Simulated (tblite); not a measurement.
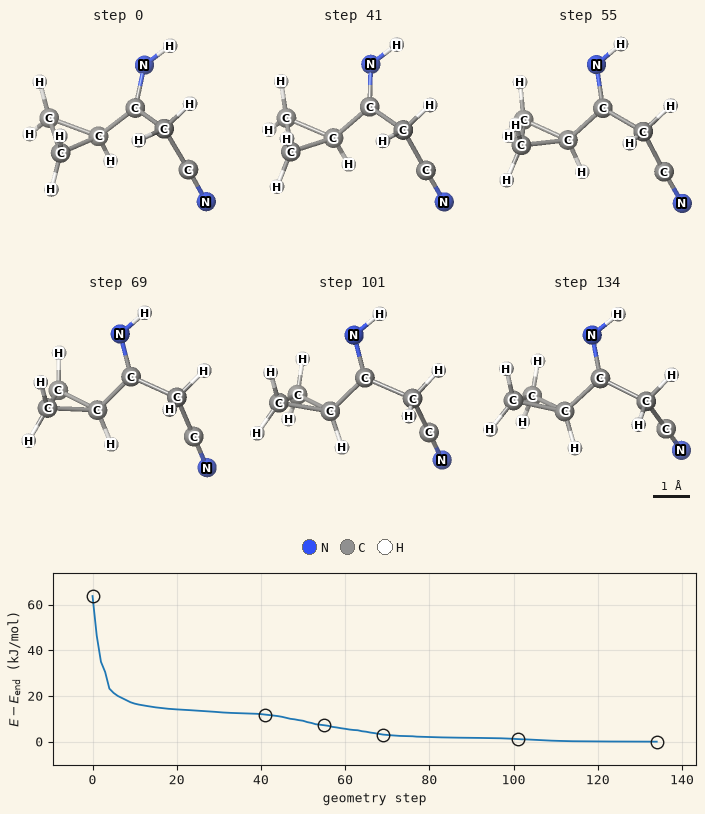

Frames of a relaxation of C6H8N2, marked on the history of the run. The picture is a ball-and-stick view, seen at a tilt.

All numbers below come from GFN2-xTB geometry optimisation, gas phase in tblite 0.8.0. 

Question: What happens along the run?

Answer: Over 134 geometry steps the energy falls by 63.7 kJ/mol. The atom that moves furthest after the best rigid fit is an H atom (1.58 Å). By element the largest moves are H 1.58 Å, N 1.16 Å, C 0.74 Å. Near-neighbour distances that change, for instance: C–H 1.121 → 1.078 Å, C–C 1.480 → 1.438 Å, C–C 1.524 → 1.484 Å, C–N 1.295 → 1.257 Å. Among the angles between lasting bonds that change: C–C–N 117.1° → 125.0°, H–C–H 121.3° → 115.0°, C–C–C 112.4° → 118.6°. Groups turn about C–C by about 85°. From step 0 to 41: an H atom moves most (0.33 Å), energy −51.9 kJ/mol. From step 41 to 55: an H atom moves most (0.53 Å), energy −4.67 kJ/mol. From step 55 to 69: H atoms move most (0.39 Å), energy −4.09 kJ/mol. From step 69 to 101: N and H atoms move most (0.44 Å), energy −2.00 kJ/mol. From step 101 to 134: an N atom moves most (0.37 Å), energy −1.10 kJ/mol.
